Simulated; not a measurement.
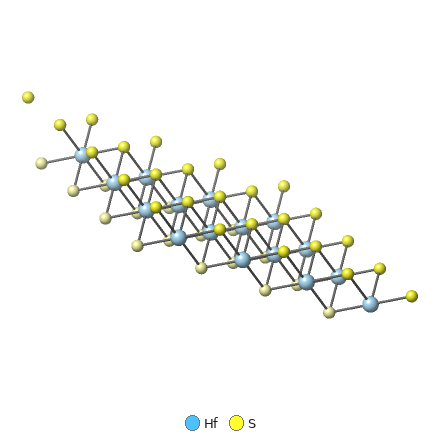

The system is S on a two-dimensional sheet of HfS₂ of the 1T type (12 atoms of substrate and one adsorbate in a 2 × 2 cell); the picture shows it without the atoms that are moved over the map. S is moved over the surface cell; relaxed at each place: the height of the adsorbate's atoms; substrate rigid; the origin of the map has the adsorbate above S5. Places are given modulo a cell vector. The map is drawn in real space over the plane of the surface. The grid has 6 × 6 points; 10 points were computed and 26 follow by symmetry. Places are given in fractions of the 1 × 1 surface cell. Energies are in eV, from the lowest grid point. Energies and slopes of some neighbouring points disagree (a jump in structure or state, or too coarse a mesh). The relaxed height changes by up to 1.2 Å between neighbouring points. The magnetic moment jumps between some neighbouring points. The calculation used an electronic-structure code, DFT PBE+D3(BJ), scalar-relativistic, plane waves, PAW. Settings: cutoff 420 eV, k-mesh 6×6×1, gaussian smearing 0.05 eV, spin-polarised.

Range: position of S13 along the first surface vector from 0.000 to 0.833; position of S13 along the second surface vector from 0.000 to 0.833.

> What landscape does the calculation give?

The lowest grid point is at the top site over a surface S atom, (0/6, 0/6) of the cell vectors. The highest grid point, a threefold hollow over a third-layer S atom, (2/6, 4/6) of the cell vectors, lies 3.00 eV above the lowest. At the lowest point the adsorbate has 1 S at 1.98 Å as nearest neighbours, at the highest 3 S at 2.12 Å. Its relaxed height above the top atom is 1.98 Å at the lowest and 0.37 Å at the highest point.

| second ↓, first → | 0/6 | 1/6 | 2/6 | 3/6 | 4/6 | 5/6 |
| --- | --- | --- | --- | --- | --- | --- |
| 5/6 | 0.01 | 0.24 | 1.20 | 1.20 | 0.24 | 0.01 |
| 4/6 | 0.26 | 1.20 | 3.00 | 1.20 | 0.26 | 0.05 |
| 3/6 | 1.03 | 1.20 | 1.20 | 1.03 | 0.55 | 0.55 |
| 2/6 | 0.26 | 0.24 | 0.26 | 0.55 | 1.26 | 0.55 |
| 1/6 | 0.01 | 0.01 | 0.05 | 0.55 | 0.55 | 0.05 |
| 0/6 | 0.00 | 0.01 | 0.26 | 1.03 | 0.26 | 0.01 |

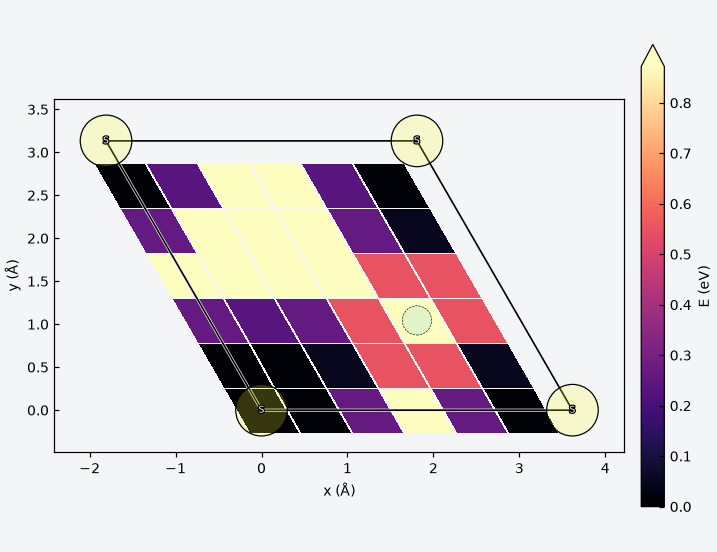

In the figure: one coloured cell a grid point, labelled circles for the atoms of the top layer and small ones for the second layer, the outline of one cell of the plane, one colour for all values above the top of the scale.

The whole map (10 points run) took 56 min on 4 threads of Arm Neoverse V1 (shared host).

PAW datasets: the set soft_1.
